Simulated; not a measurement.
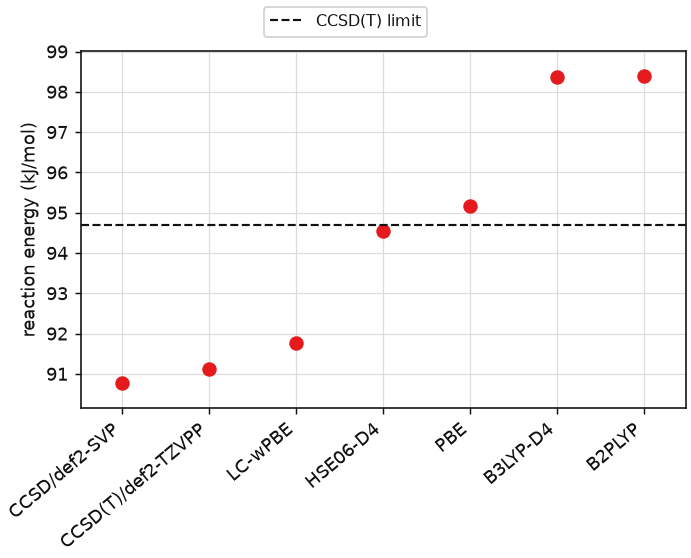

Electronic reaction energy of Si₂H₃SCl (Cl[SiH]1[SiH2]S1) + CH₄ (C) → CH₆SSi₂ (C[SiH]1[SiH2]S1) + HCl (Cl) (SMILES in brackets) at several levels (functionals in def2-TZVPP unless a basis is named), isolated molecules at PBE0-D4 triple-zeta geometries, minima by their frequencies, no zero-point or thermal terms. The line is frozen-core CCSD(T) at the basis limit (MP2 extrapolated from triple and quadruple zeta, plus CCSD(T) less MP2 in a smaller set). B2PLYP holds a correlation term that converges slowly with the basis, so part of the distance to the limit is basis error. No dispersion term is added to LC-wPBE, PBE and B2PLYP. The distance of CCSD/def2-SVP and CCSD(T)/def2-TZVPP to the limit includes basis error.

> What do zero-point energy and temperature add?

Zero-point change −7.8 kJ/mol; at 298.15 K and 1 bar the CCSD(T) limit plus thermal terms gives an enthalpy of reaction of 87.5 and a free energy of 85.6 kJ/mol (harmonic PBE0-D4 modes, ideal gas).

> Give the values.

```
             level  kJ/mol  less CCSD(T) limit
     CCSD/def2-SVP    90.8                −3.9
CCSD(T)/def2-TZVPP    91.1                −3.6
           LC-wPBE    91.8                −2.9
          HSE06-D4    94.6                −0.1
               PBE    95.2                 0.5
          B3LYP-D4    98.4                 3.7
            B2PLYP    98.4                 3.7
     CCSD(T) limit    94.7                 0.0
```
